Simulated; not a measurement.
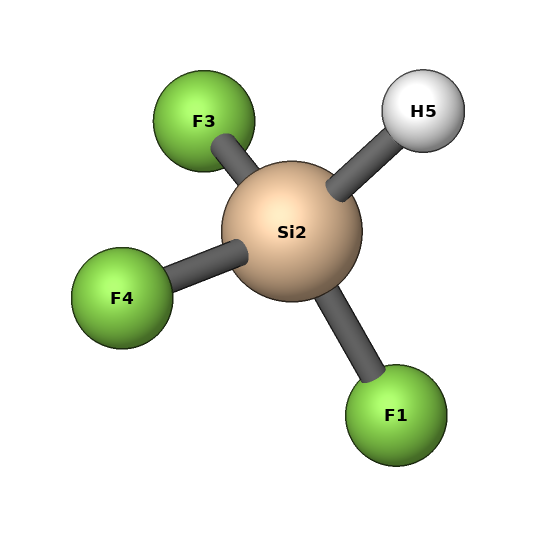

The questions are on Mulliken charges. The computed structure is the end point of a PBE-D4/def2-SVP optimisation. No frequency run is at hand to confirm it as a minimum. Level of theory: RKS PBE-D4/def2-SVP.

Give the Mulliken charges atom by atom.

```
atom  value (e)
  F1      −0.28
 Si2       0.93
  F3      −0.28
  F4      −0.28
  H5      −0.09
```

Mulliken values depend strongly on the basis set and can even reverse the polarity of a bond.

Cost: the run behind this (5 atoms in its input) took 15 s (wall time) on 2 threads of Arm Neoverse V2. The host was shared with other jobs. The program was a development build.
